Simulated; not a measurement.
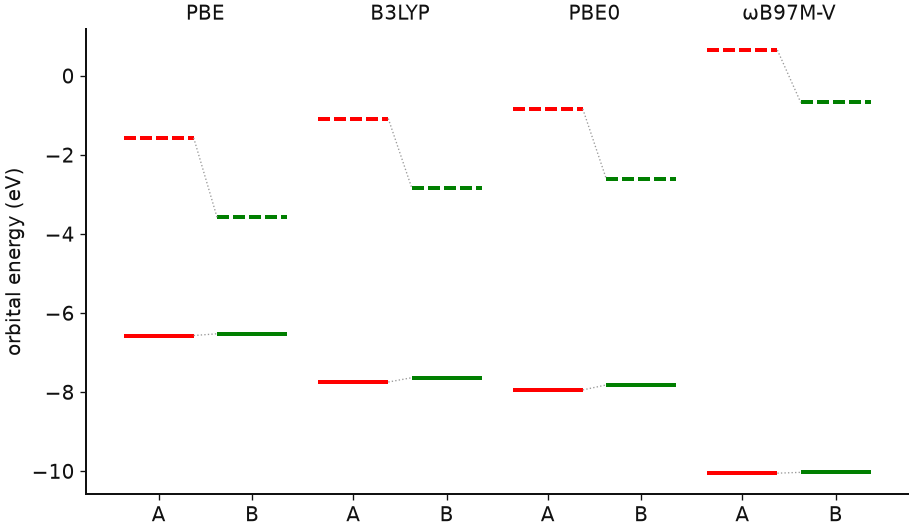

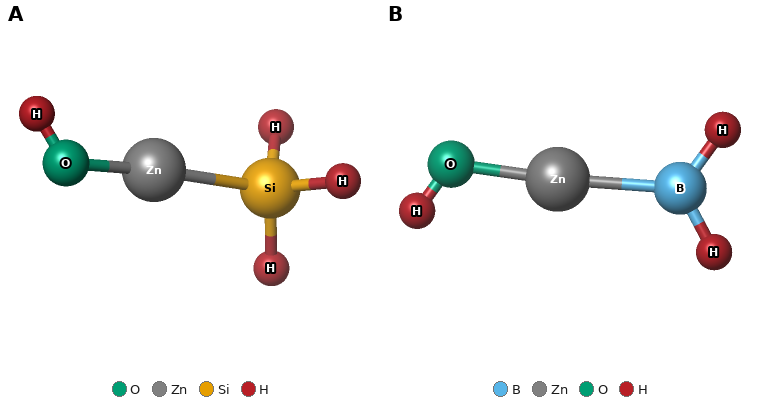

One change: A, ZnSiH₄O (SMILES [OH][Zn][SiH3]), becomes B, ZnBH₃O (SMILES [BH2][Zn][OH]). SiH₃ on Zn is replaced by BH₂. HOMO (solid) and LUMO (dashed) computed in def2-TZVPP at PBE0-D4/def2-TZVP geometries, both minima by their frequencies, gas phase. Empty levels above zero depend strongly on the basis.

### What does the change do to HOMO and LUMO?

PBE: the HOMO rises by 0.04 eV, the LUMO falls by 2.01 eV, and the separation goes from 5.00 to 2.94 eV. B3LYP: the HOMO rises by 0.11 eV, the LUMO falls by 1.75 eV, and the separation goes from 6.66 to 4.81 eV. PBE0: the HOMO rises by 0.13 eV, the LUMO falls by 1.76 eV, and the separation goes from 7.11 to 5.22 eV. ωB97M-V: the HOMO rises by 0.02 eV, the LUMO falls by 1.32 eV, and the separation goes from 10.70 to 9.36 eV.

### Do the functionals agree on the effect?

They agree on the direction for both levels; the HOMO shift lies between 0.02 and 0.13 eV and the LUMO shift between −2.01 and −1.32 eV, while the separations themselves differ by up to 6.4 eV between functionals.
